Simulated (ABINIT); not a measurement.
# LiBeH₃: zone-centre modes as displacements

LiBeH₃ in the cubic space group Pm3̄m. The arrows show how the atoms move in one of the vibrations at the zone centre; half a period later all arrows turn round. Modes computed with LDA in ABINIT, at the computed lattice constants.

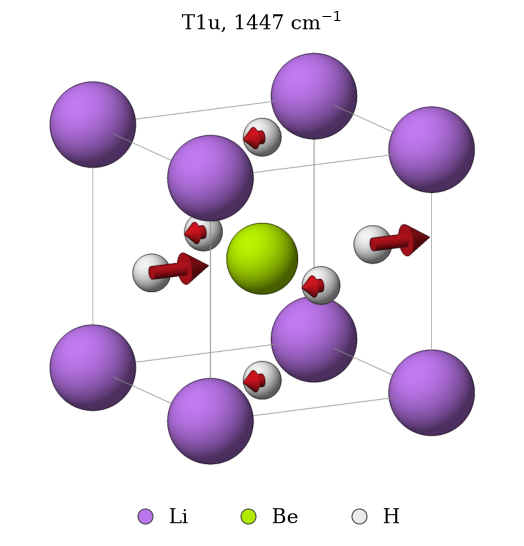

The T1u mode at 1447 cm⁻¹ is threefold, so the motion can also point elsewhere; in it H has 99 % of the kinetic energy. The electric field that a polar vibration sets up near the zone centre splits off a longitudinal mode at a higher frequency, which isn't drawn here.

Away from the zone centre this structure has imaginary frequencies with LDA, so it isn't stable at this level.

This is a hypothetical crystal: its structure was drawn up for calculations, not measured.

Measured cost: 0.67 s on 1 thread of Intel Xeon 6975P-C (Granite Rapids), shared host (ABINIT, zone-centre analysis, LDA, LiBeH3, 5 atoms, k-mesh 8×8×8, cutoff 38 Ha). The earlier runs whose files it reads are not counted.
